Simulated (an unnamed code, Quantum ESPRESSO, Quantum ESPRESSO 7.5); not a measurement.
# Conductance against width: vacuum gaps between two Al(100) faces

How fast does transmission decay with width? The series: vacuum gaps between two Al(100) faces.

Calculated with Quantum ESPRESSO 7.5; plane-wave DFT, PBE, GBRV ultrasoft pseudopotentials (cross-check by the unnamed code with PAW datasets).

**1. The starting structure**

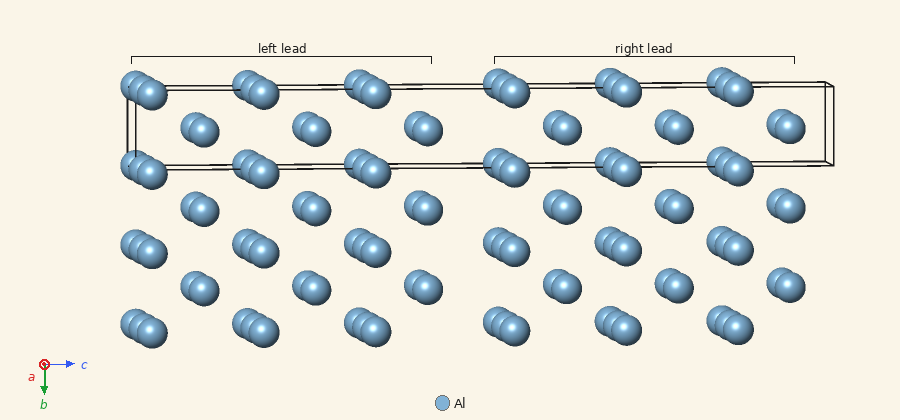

Start, viewed from the side, with the c axis across the page; aluminium light blue. 2×3×1 cells are drawn. Some periodic images of atoms are drawn too.

The cell holds 12 atoms: 12 Al. Its edges and angles: a = 2.857 Å, b = 2.857 Å, c = 25.220 Å, α = 90.0°, β = 90.0°, γ = 90.0°. It derives from Al. Regions: left lead, 6 atoms (6 Al); right lead, 6 atoms (6 Al). The structure is stacked along c, and the current runs across the ab planes.

**2. Self-consistent run, 3 Å**

One periodic cell holds a stretch of lead, the junction and more lead; the atoms stay as built.

j0.scf.in

```
&control
  prefix = 'j0.scf'
  outdir = './out'
  pseudo_dir = './pseudo'
  calculation = 'scf'
  tprnfor = .true.
/
&system
  ibrav = 0
  nat = 12
  ntyp = 1
  ecutwfc = 40
  ecutrho = 200
  occupations = 'smearing'
  smearing = 'mv'
  degauss = 0.01
/
&electrons
  conv_thr = 1e-07
  mixing_beta = 0.25
  electron_maxstep = 120
  mixing_mode = 'local-TF'
/
ATOMIC_SPECIES
  Al  26.9815  al_pbe_v1.uspp.F.UPF
CELL_PARAMETERS angstrom
  2.85671139599365 0.00000000000000 0.00000000000000
  0.00000000000000 2.85671139599365 0.00000000000000
  0.00000000000000 0.00000000000000 25.22000000000000
ATOMIC_POSITIONS crystal
  Al  0.000000000000 0.000000000000 0.000000000000
  Al  0.500000000000 0.500000000000 0.080095162569
  Al  0.000000000000 0.000000000000 0.160190325139
  Al  0.500000000000 0.500000000000 0.240285487708
  Al  0.000000000000 0.000000000000 0.320380650278
  Al  0.500000000000 0.500000000000 0.400475812847
  Al  0.000000000000 0.000000000000 0.519429024584
  Al  0.500000000000 0.500000000000 0.599524187153
  Al  0.000000000000 0.000000000000 0.679619349722
  Al  0.500000000000 0.500000000000 0.759714512292
  Al  0.000000000000 0.000000000000 0.839809674861
  Al  0.500000000000 0.500000000000 0.919904837431
K_POINTS automatic
  8 8 1 0 0 0
```

The run is started by

```sh
$ OMP_NUM_THREADS=1 mpirun -n 4 pw.x -nk 4 -in j0.scf.in > j0.scf.out
```

Log:

```text
Program PWSCF v.7.5 starts
[citation notice left out]

     Parallel version (MPI & OpenMP), running on       4 processor cores
     Number of MPI processes:                 4
     Threads/MPI process:                     1

     MPI processes distributed on     1 nodes
[...]
Current dimensions of program PWSCF are:
     Max number of different atomic species (ntypx) = 10
     Max number of k-points (npk) =  40000
     Max angular momentum in pseudopotentials (lmaxx) =  4
     Message from routine setup:
     using ibrav=0 with symmetry is DISCOURAGED, use correct ibrav instead

     K-points division:     npool     =       4
     Subspace diagonalization in iterative solution of the eigenvalue problem:
     a serial algorithm will be used

     G-vector sticks info
     --------------------
     sticks:   dense  smooth     PW     G-vecs:    dense   smooth      PW
     Sum         465     373    121                66223    47451    8613

     Using Slab Decomposition

     bravais-lattice index     =            0
     lattice parameter (alat)  =       5.3984  a.u.
     unit-cell volume          =    1388.9110 (a.u.)^3
     number of atoms/cell      =           12
     number of atomic types    =            1
     number of electrons       =        36.00
     number of Kohn-Sham states=           22
     kinetic-energy cutoff     =      40.0000  Ry
     charge density cutoff     =     200.0000  Ry
     scf convergence threshold =      1.0E-07
     mixing beta               =       0.2500
     number of iterations used =            8  local-TF  mixing
     Exchange-correlation= SLA  PW   PBE  PBE
                           (   1   4   3   4   0   0   0)

     celldm(1)=   5.398402  celldm(2)=   0.000000  celldm(3)=   0.000000
     celldm(4)=   0.000000  celldm(5)=   0.000000  celldm(6)=   0.000000

     crystal axes: (cart. coord. in units of alat)
               a(1) = (   1.000000   0.000000   0.000000 )
               a(2) = (   0.000000   1.000000   0.000000 )
               a(3) = (   0.000000   0.000000   8.828333 )

     reciprocal axes: (cart. coord. in units 2 pi/alat)
               b(1) = (  1.000000  0.000000  0.000000 )
               b(2) = (  0.000000  1.000000  0.000000 )
               b(3) = (  0.000000  0.000000  0.113272 )

     PseudoPot. # 1 for Al read from file:
     ./pseudo/al_pbe_v1.uspp.F.UPF
     Pseudo is Ultrasoft + core correction, Zval =  3.0
     Generated by new atomic code, or converted to UPF format
     Using radial grid of  893 points,  3 beta functions with:
                l(1) =   0
                l(2) =   1
                l(3) =   2
     Q(r) pseudized with  8 coefficients,  rinner =    0.900   0.900   0.900
                                                       0.900   0.900

     atomic species   valence    mass     pseudopotential
     Al                3.00    26.98150     Al( 1.00)

      8 Sym. Ops. (no inversion) found

   Cartesian axes

     site n.     atom                  positions (alat units)
         1        Al     tau(   1) = (   0.0000000   0.0000000   0.0000000  )
         2        Al     tau(   2) = (   0.5000000   0.5000000   0.7071068  )
         3        Al     tau(   3) = (   0.0000000   0.0000000   1.4142136  )
         4        Al     tau(   4) = (   0.5000000   0.5000000   2.1213203  )
         5        Al     tau(   5) = (   0.0000000   0.0000000   2.8284271  )
         6        Al     tau(   6) = (   0.5000000   0.5000000   3.5355339  )
         7        Al     tau(   7) = (   0.0000000   0.0000000   4.5856925  )
         8        Al     tau(   8) = (   0.5000000   0.5000000   5.2927993  )
         9        Al     tau(   9) = (   0.0000000   0.0000000   5.9999061  )
        10        Al     tau(  10) = (   0.5000000   0.5000000   6.7070128  )
        11        Al     tau(  11) = (   0.0000000   0.0000000   7.4141196  )
        12        Al     tau(  12) = (   0.5000000   0.5000000   8.1212264  )

     number of k points=    15  Marzari-Vanderbilt smearing, width (Ry)=  0.0100
                       cart. coord. in units 2pi/alat
        k(    1) = (   0.0000000   0.0000000   0.0000000), wk =   0.0312500
        k(    2) = (   0.0000000   0.1250000   0.0000000), wk =   0.1250000
        k(    3) = (   0.0000000   0.2500000   0.0000000), wk =   0.1250000
        k(    4) = (   0.0000000   0.3750000   0.0000000), wk =   0.1250000
        k(    5) = (   0.0000000  -0.5000000   0.0000000), wk =   0.0625000
        k(    6) = (   0.1250000   0.1250000   0.0000000), wk =   0.1250000
        k(    7) = (   0.1250000   0.2500000   0.0000000), wk =   0.2500000
        k(    8) = (   0.1250000   0.3750000   0.0000000), wk =   0.2500000
        k(    9) = (   0.1250000  -0.5000000   0.0000000), wk =   0.1250000
        k(   10) = (   0.2500000   0.2500000   0.0000000), wk =   0.1250000
[...]
k(   15) = (  -0.5000000  -0.5000000   0.0000000), wk =   0.0312500

     Dense  grid:    66223 G-vectors     FFT dimensions: (  25,  25, 216)

     Smooth grid:    47451 G-vectors     FFT dimensions: (  24,  24, 192)

     Estimated max dynamical RAM per process >      84.85 MB

     Estimated total dynamical RAM >     290.91 MB

     Initial potential from superposition of free atoms

     starting charge      35.9704, renormalised to      36.0000
     Starting wfcs are   48 randomized atomic wfcs

     total cpu time spent up to now is        1.5 secs

     per-process dynamical memory:    58.0 Mb

     Self-consistent Calculation

     iteration #  1     ecut=    40.00 Ry     beta= 0.25
     Davidson diagonalization with overlap
     ethr =  1.00E-02,  avg # of iterations =  2.7

     total cpu time spent up to now is        3.6 secs

     total energy              =     -80.47022873 Ry
     estimated scf accuracy    <       0.47102123 Ry

     iteration #  2     ecut=    40.00 Ry     beta= 0.25
[...]
total energy              =     -80.42837564 Ry
     estimated scf accuracy    <       0.33746650 Ry

     iteration #  3     ecut=    40.00 Ry     beta= 0.25
[...]
total energy              =     -80.44883775 Ry
     estimated scf accuracy    <       0.01605946 Ry

     iteration #  4     ecut=    40.00 Ry     beta= 0.25
[...]
total energy              =     -80.45178702 Ry
     estimated scf accuracy    <       0.00949412 Ry

     iteration #  5     ecut=    40.00 Ry     beta= 0.25
[...]
total energy              =     -80.45163602 Ry
     estimated scf accuracy    <       0.01276943 Ry

     iteration #  6     ecut=    40.00 Ry     beta= 0.25
[...]
total energy              =     -80.45131034 Ry
     estimated scf accuracy    <       0.00868814 Ry

     iteration #  7     ecut=    40.00 Ry     beta= 0.25
[...]
total energy              =     -80.45138230 Ry
     estimated scf accuracy    <       0.00196434 Ry

     iteration #  8     ecut=    40.00 Ry     beta= 0.25
[...]
total energy              =     -80.45138702 Ry
     estimated scf accuracy    <       0.00144906 Ry

     iteration #  9     ecut=    40.00 Ry     beta= 0.25
[...]
total energy              =     -80.45138331 Ry
     estimated scf accuracy    <       0.00115813 Ry

     iteration # 10     ecut=    40.00 Ry     beta= 0.25
[...]
total energy              =     -80.45134289 Ry
     estimated scf accuracy    <       0.00088465 Ry

     iteration # 11     ecut=    40.00 Ry     beta= 0.25
[...]
total energy              =     -80.45135606 Ry
     estimated scf accuracy    <       0.00007602 Ry

     iteration # 12     ecut=    40.00 Ry     beta= 0.25
[...]
total energy              =     -80.45136795 Ry
     estimated scf accuracy    <       0.00003989 Ry

     iteration # 13     ecut=    40.00 Ry     beta= 0.25
[...]
total energy              =     -80.45136848 Ry
     estimated scf accuracy    <       0.00001910 Ry

     iteration # 14     ecut=    40.00 Ry     beta= 0.25
[...]
total energy              =     -80.45136861 Ry
     estimated scf accuracy    <       0.00002036 Ry

[...]
iteration # 19     ecut=    40.00 Ry     beta= 0.25
[...]
total energy              =     -80.45136805 Ry
     estimated scf accuracy    <       0.00002457 Ry

     iteration # 20     ecut=    40.00 Ry     beta= 0.25
[...]
total energy              =     -80.45136741 Ry
     estimated scf accuracy    <       0.00001651 Ry

     iteration # 21     ecut=    40.00 Ry     beta= 0.25
[...]
total energy              =     -80.45136781 Ry
     estimated scf accuracy    <       0.00000137 Ry

     iteration # 22     ecut=    40.00 Ry     beta= 0.25
[...]
total energy              =     -80.45136823 Ry
     estimated scf accuracy    <       0.00000438 Ry

     iteration # 23     ecut=    40.00 Ry     beta= 0.25
[...]
total energy              =     -80.45136794 Ry
     estimated scf accuracy    <       0.00000437 Ry

     iteration # 24     ecut=    40.00 Ry     beta= 0.25
[...]
total energy              =     -80.45136767 Ry
     estimated scf accuracy    <       0.00000153 Ry

     iteration # 25     ecut=    40.00 Ry     beta= 0.25
[...]
total energy              =     -80.45136787 Ry
     estimated scf accuracy    <       0.00000027 Ry

     iteration # 26     ecut=    40.00 Ry     beta= 0.25
[...]
End of self-consistent calculation

          k = 0.0000 0.0000 0.0000 (  5991 PWs)   bands (ev):

    -3.6469  -3.4526  -3.1843  -2.7188  -2.3380  -1.5390  -1.0364   0.1300
     0.6060   2.2179   2.5954   4.4471   5.2558   7.6114   8.0463  10.9023
    11.1902  13.0886  13.0887  13.2541  13.2543  13.4930

          k = 0.0000 0.1250 0.0000 (  5967 PWs)   bands (ev):

    -3.3636  -3.1696  -2.9016  -2.4369  -2.0566  -1.2591  -0.7569   0.4071
     0.8829   2.4909   2.8684   4.7114   5.5270   7.8675   8.2967   9.6045
     9.7910   9.9994  10.4162  10.7976  11.1828  11.4609

          k = 0.0000 0.2500 0.0000 (  5951 PWs)   bands (ev):

    -2.5164  -2.3234  -2.0564  -1.5942  -1.2153  -0.4224   0.0787   1.2352
     1.7106   3.3061   3.6829   5.5030   6.0906   6.4120   6.4843   6.6827
     7.1087   7.4773   8.2208   8.6412   8.7627   9.1456

          k = 0.0000 0.3750 0.0000 (  5941 PWs)   bands (ev):

    -1.1142  -0.9227  -0.6575  -0.1996   0.1770   0.9618   1.4609   2.6012
     3.0731   3.2833   3.4700   3.7301   4.1908   4.5574   4.6745   5.0441
     5.3236   5.8110   6.8008   6.9456   7.3646   7.7443

          k = 0.0000-0.5000 0.0000 (  5922 PWs)   bands (ev):

     0.8276   0.8276   1.0166   1.0166   1.2788   1.2788   1.7290   1.7290
     2.1037   2.1037   2.8764   2.8764   3.3940   3.3940   4.5078   4.5078
     4.9915   4.9915   6.5302   6.5302   6.9408   6.9408

          k = 0.1250 0.1250 0.0000 (  5965 PWs)   bands (ev):

    -3.0807  -2.8870  -2.6194  -2.1555  -1.7757  -0.9797  -0.4779   0.6836
     1.1593   2.7635   3.1409   4.9758   5.7975   8.1262   8.5544   9.2959
     9.4745   9.7268  10.1487  10.5156  10.7792  10.9700

[...]
the Fermi energy is     7.4455 ev

!    total energy              =     -80.45136788 Ry
     estimated scf accuracy    <          6.3E-09 Ry
     smearing contrib. (-TS)   =       0.00046483 Ry
     internal energy E=F+TS    =     -80.45183272 Ry

     The total energy is F=E-TS. E is the sum of the following terms:
     one-electron contribution =      28.60497392 Ry
     hartree contribution      =       3.11799826 Ry
     xc contribution           =     -51.36108440 Ry
     ewald contribution        =     -60.81372050 Ry

     convergence has been achieved in  26 iterations

     Forces acting on atoms (cartesian axes, Ry/au):

     atom    1 type  1   force =     0.00000000    0.00000000    0.00432814
     atom    2 type  1   force =     0.00000000    0.00000000   -0.00287763
     atom    3 type  1   force =     0.00000000    0.00000000   -0.00275630
     atom    4 type  1   force =     0.00000000    0.00000000    0.00682646
     atom    5 type  1   force =     0.00000000    0.00000000   -0.00567134
     atom    6 type  1   force =     0.00000000    0.00000000    0.02336660
     atom    7 type  1   force =     0.00000000    0.00000000   -0.02337851
     atom    8 type  1   force =     0.00000000    0.00000000    0.00564809
     atom    9 type  1   force =     0.00000000    0.00000000   -0.00678619
     atom   10 type  1   force =     0.00000000    0.00000000    0.00275934
     atom   11 type  1   force =     0.00000000    0.00000000    0.00284317
     atom   12 type  1   force =     0.00000000    0.00000000   -0.00430183

     Total force =     0.036305     Total SCF correction =     0.000117

[...]
=------------------------------------------------------------------------------=
   JOB DONE.
=------------------------------------------------------------------------------=
```

Run time: 45 s. Hardware: 4 MPI ranks of Arm Neoverse N1, shared host; peak memory 0.41 GiB.

Numbers from this step:

```
free energy  : -1094.5966 eV
Fermi energy : 7.446 eV
```

The run needed 26 iterations to bring the estimated error under 1e-07 Ry; the largest force on any atom, held or free, is 0.60 eV/Å.

(Part 1 of 6 ends here.)

[Logs are printed without paths, hosts, clocks, repeated set-up lines and the standing remarks that a program may print on its own settings, such as how far it seeks lower states.]

[Hosts, paths, dates, database ids (printed as entryN), source tags and the programs' standing remarks are cut or masked in the printed files.]

[Maps of the electrostatic potential energy from the unnamed code leave out the sawtooth potential of an applied field or a dipole correction, so their vacuum need not be flat; planar profiles and work functions include it.]
